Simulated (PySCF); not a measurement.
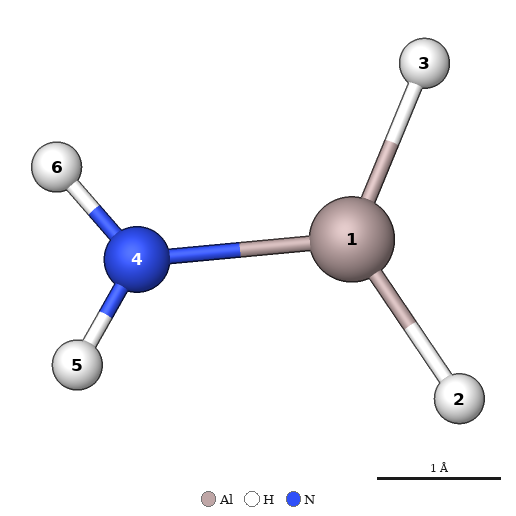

The atoms are numbered. Computed geometry: PBE0-D4/def2-TZVP optimisation. No frequency run is at hand to confirm it as a minimum.

Describe the coordination of atom 1.

Al1 has 3 neighbours (H2 at 1.58, H3 at 1.58, N4 at 1.77 Å); the arrangement is trigonal planar.

How are the neighbours of atom 4 arranged?

N4 has 3 neighbours (Al1 at 1.77, H5 at 1.01, H6 at 1.01 Å); the arrangement is trigonal planar.

Cost: the PBE0-D4/def2-TZVP relaxation behind this (6 atoms in its input) took 29 s on 4 threads of Arm Neoverse V1. The host was shared with other jobs, which can slow a run.
